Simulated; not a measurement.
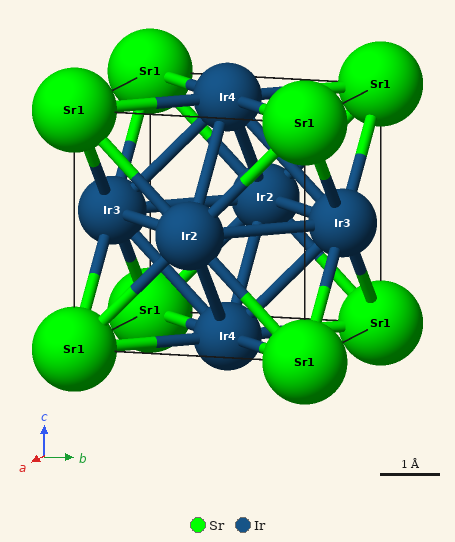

Fig. 1: The input geometry (ball-and-stick view of the cell of the calculation, seen slightly off an axis; atoms are numbered from 1 in the order of the input).

# Single-point calculation, with input and output: SrIr3

- system: SrIr3 (4 atoms in the cell)
- method: DFT PBE, scalar-relativistic, plane waves, PAW, no spin polarisation

The structure was made by swapping elements on the sites of another compound; it need not be a known phase. It belongs to a series of runs on one base structure; here: Cu3Au (L1_2) type (Pm-3m, No. 221). Figures and captions count atoms from 1; the log counts them from 0 in places.

### The program's output
```
Engine: dft, aarch64-unknown-linux-gnu
Pseudopotentials: kind: paw
Pseudopotential: Sr, paw, valence charge 10, recommended cutoff 420 eV (normal), Sr.paw
Pseudopotential: Ir, paw, valence charge 17, recommended cutoff 420 eV (normal), Ir.paw
Functional definition: PBE
  parameter kappa = 0.804
  parameter beta = 0.06672455060314922
  exchange = pbe_x(kappa = kappa, mu = beta*pi^2/3)
  correlation = pbe_c(beta = beta)
Crystal: 4 atoms, lattice volume = 71.180 Å³
Basis set: ecut = 420 eV, 1357 PW (Γ), exchange–correlation on 60×60×60 points (8 copies of the dense FFT grid, shifted against one another)
Bands: 37, of which v1, the nominal top of the filled ones, is band 31 counted from 1 (30 counted from 0)
Symmetry: 48 space group operations
Space group: Pm-3m (ITA 221), of the structure as read, at distance tolerance 4.1e-5 Å
k-points: 10 of 64
Non-local potential: Sr, projectors of the file, l = 0: 3, l = 1: 2, l = 2: 2
Non-local potential: Ir, projectors of the file, l = 0: 3, l = 1: 2, l = 2: 2, l = 3: 1
PAW form: soft (Blöchl's): semilocal exchange-correlation on the pseudo side does not see the compensation charge
PAW one-centre angular grid: Sr, 110 points (default); XC on 64 Gauss nodes
PAW one-centre angular grid: Ir, 590 points (default); XC on 64 Gauss nodes
Initial density: superposition of atomic densities (neutral atoms: chi_scale 0, normalization atom), corrected by the library's trained network
Initial wavefunctions: pseudopotential atomic-orbital guess
Functional: x = pbe(κ = 0.804, μ = 0.2195149727645171), c = pbe(β = 0.06672455060314922)
SCF iter   1: F=—  HF=-39348.211327 eV  |F-HF|=—  |Δ(HF+E_count)|=         —  Δρ=9.06e-3  dr2=4.24e-2  ethr=1.77e-3  ⟨swp⟩=7.0  Hψ=1580  notcnv=0
preconditioner: auto → Resta (q_TF=auto, 2.659 Å⁻¹)  ε∞=12.6  [insulator: Δε(μ)=0.141 eV  Ē_g=7.652 eV  σ=0.100 eV  W_gap=0.64  n_scr=26 (ndim 8)  ℏωp=26.0 eV  f_vac=0.000  D(μ)=3.27/eV (n_scr^D=26)  ε∞_Penn≈12.6]
SCF iter   2: F=—  HF=-39348.206460 eV  |F-HF|=—  |Δ(HF+E_count)|=   4.87e-3  Δρ=3.90e-3  dr2=6.00e-3  ethr=6.95e-5  ⟨swp⟩=1.8  Hψ=497  notcnv=0
SCF iter   3: F=—  HF=-39348.205179 eV  |F-HF|=—  |Δ(HF+E_count)|=   1.28e-3  Δρ=7.88e-4  dr2=3.83e-4  ethr=9.83e-6  ⟨swp⟩=2.6  Hψ=590  notcnv=0
automatic band count: iteration 3 solves 36 bands in place of 37: the levels show a gap, and the empty bands left out lie too high to hold charge; the band table lists the bands solved (type scf.n_extra_bands for more)
SCF iter   4: F=—  HF=-39348.205162 eV  |F-HF|=—  |Δ(HF+E_count)|=   1.70e-5  Δρ=2.38e-4  dr2=3.50e-5  ethr=6.28e-7  ⟨swp⟩=2.6  Hψ=520  notcnv=0
SCF iter   5: F=—  HF=-39348.205145 eV  |F-HF|=—  |Δ(HF+E_count)|=   1.67e-5  Δρ=3.68e-5  dr2=1.36e-6  ethr=5.73e-8  ⟨swp⟩=2.0  Hψ=441  notcnv=0
SCF iter   6: F=-39348.205145 eV  HF=-39348.205145 eV  |F-HF|=4.25e-8  |Δ(HF+E_count)|=   8.57e-8  Δρ=8.70e-6  dr2=8.69e-8  ethr=1.64e-10  ⟨swp⟩=5.9  Hψ=1699  notcnv=0
SCF 1 converged in 6 iterations: F = -39348.205145 eV  dr2 = 8.69e-8
  greatest PAW one-centre occupation: 1.000 electrons in one spin orbital (limit 2), on the Ir atom at site 3 (counted from 0), in its partial waves of l = 0
SCF converged after 6 iterations
Free energy (F): -39348.205145 eV
Harris-Foulkes:  -39348.205145 eV  (|F-HF|=4.25e-8)
Internal energy: -39348.188685 eV  (E = F + TS)
E sigma→0 (E₀):  -39348.196915 eV
Entropy (-TS):   -0.016460 eV (-4.115 meV/atom)
Fermi energy:    18.068118 eV
--- Per-component energies (eV) ---
  E_band       = -533.151806
  E_kinetic    = 2118.944282
  E_local      = -4715.150782  (includes V_loc(G=0)·N_el)
  E_nonlocal   = 425.654340
  E_hartree    = 1718.124799
  E_xc         = -976.103152
  E_vxc        = -1060.660888  (∫ρ·V_xc dr)
  E_paw        = -30366.084653  (= ΣΔE_a)
  E_vpaw       = -738.177908  (= ΣTr[D̂ρ^β])
  E_aug_tail   = 0.000176  (compensation charges beyond the density's cutoff)
  E_ewald      = -7553.573695
  E_smearing   = -0.016460  (= −TS)
  E_closure    = 0.000000  (closes the sum)
  Σ components = -39348.205145   (vs F -39348.205145, Δ=0.00e0)
--- Forces (eV/Å), atoms counted from 1 ---
  atom   1  Sr    -0.00000000     0.00000000    -0.00000000
  atom   2  Ir     0.00000000     0.00000000     0.00000000
  atom   3  Ir    -0.00000000    -0.00000000     0.00000000
  atom   4  Ir     0.00000000     0.00000000    -0.00000000
  max |Σ_I F_I| component: 7.60e-29 eV/Å
--- Stress (GPa, compression-positive) ---
       -1.689769       0.000000       0.000000
        0.000000      -1.689769       0.000000
        0.000000       0.000000      -1.689769
  P = ⅓ Tr σ = -1.6898 GPa (-16.898 kbar)
--- Band table (eV; the first three rows and the last of 10) ---
  k-point 0: bands = ["-73.2311", "-73.2091", "-73.2091", "-30.2648", "-30.2648", "-30.2648", "-30.0379", "-30.0379", "-30.0379", "-30.0005", "-30.0005", "-30.0005", "-14.5425", "3.1687", "3.1687", "3.1687", "10.7307", "13.5314", "13.5314", "13.6918", "13.9052", "13.9052", "13.9052", "16.8288", "16.8288", "16.8288", "18.3097", "18.3097", "19.2924", "19.7139", "19.7139", "19.7139", "21.8323", "21.8323", "21.8323", "23.8403"]
  k-point 1: bands = ["-73.2283", "-73.2119", "-73.2091", "-30.2497", "-30.2497", "-30.2369", "-30.0441", "-30.0441", "-30.0391", "-30.0321", "-30.0096", "-30.0096", "-14.5298", "2.9342", "3.1348", "3.1348", "11.5422", "13.9332", "14.1346", "14.1360", "14.2215", "14.4208", "14.4208", "16.4577", "17.0895", "17.0895", "17.7670", "18.0311", "18.0311", "18.2677", "18.6869", "18.8436", "19.7155", "22.5815", "22.5815", "23.7538"]
  k-point 2: bands = ["-73.2238", "-73.2165", "-73.2091", "-30.2322", "-30.2322", "-30.1957", "-30.0769", "-30.0557", "-30.0557", "-30.0402", "-30.0159", "-30.0159", "-14.5171", "2.7195", "3.1014", "3.1014", "12.8793", "14.1871", "14.4619", "14.8146", "15.1267", "15.8144", "15.8144", "15.8617", "15.8617", "15.9966", "16.9207", "16.9429", "17.3468", "17.5961", "17.5961", "18.5049", "19.7172", "22.1637", "22.1637", "23.5996"]
  k-point 9: bands = ["-73.2164", "-73.2164", "-73.2164", "-30.3916", "-30.1586", "-30.1586", "-30.1586", "-30.0955", "-30.0955", "-29.9558", "-29.9558", "-29.9558", "-14.5108", "2.9981", "2.9981", "2.9981", "12.9721", "12.9721", "12.9721", "14.5189", "15.8087", "15.8087", "15.8087", "16.6993", "16.6993", "16.6993", "17.4231", "17.4231", "18.1889", "19.3151", "19.3151", "19.3151", "20.8920", "20.8920", "20.8920", "22.1219"]
```

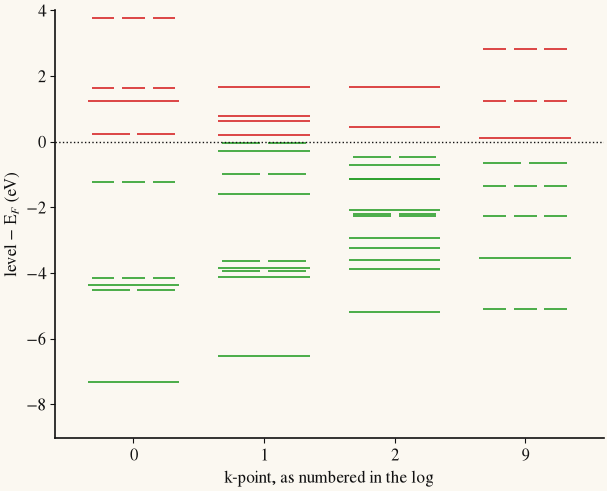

Fig. 2: Kohn–Sham levels near the Fermi level (dotted) at the few k-points that the log prints; levels within 0.02 eV of each other stand side by side. The system is metallic on the full mesh.

The run was set up as follows.

### Input file
```yaml
crystal:
  lattice:
    - [4.1443075111, 0.0, 0.0]
    - [0.0, 4.1443075111, 0.0]
    - [0.0, 0.0, 4.1443075111]
  atoms:
    - { symbol: Sr, position: [0.0, 0.0, 0.0] }
    - { symbol: Ir, position: [0.0, 0.5, 0.5] }
    - { symbol: Ir, position: [0.5, 0.0, 0.5] }
    - { symbol: Ir, position: [0.5, 0.5, 0.0] }
basis:
  ecutwfc: 420
kpoints:
  mp_grid: { grid: [4, 4, 4] }
hamiltonian:
  xc: pbe
scf:
  occupations: { method: gaussian, width: 0.1 }
  lower_state_search: "off"
output:
  forces: true
  stress: true
  eigenvalues: true
```

Launched with:
```bash
dft run input.yaml --threads 1 --pin off --max-ram 2560MiB --backend cpu --events-out ev --progress --plain --runs-dir out
```

### Key numbers

```tsv
quantity	value
outcome	converged
space group (tolerance 0.01 Å)	Pm-3m (221)
electrons treated	61
free energy	−39348.2051 eV
Fermi energy	18.068 eV
gap on the k-point mesh	none (metallic)
pressure	−1.69 GPa
largest force (length of the vector)	under 0.001 eV/Å
hardware	1 thread of Arm Neoverse V1, 24 GiB of memory available, shared host
wall time	1.7 s
peak memory	0.3 GiB
```

### Remarks

Spin–orbit coupling is left out, which matters for Ir.
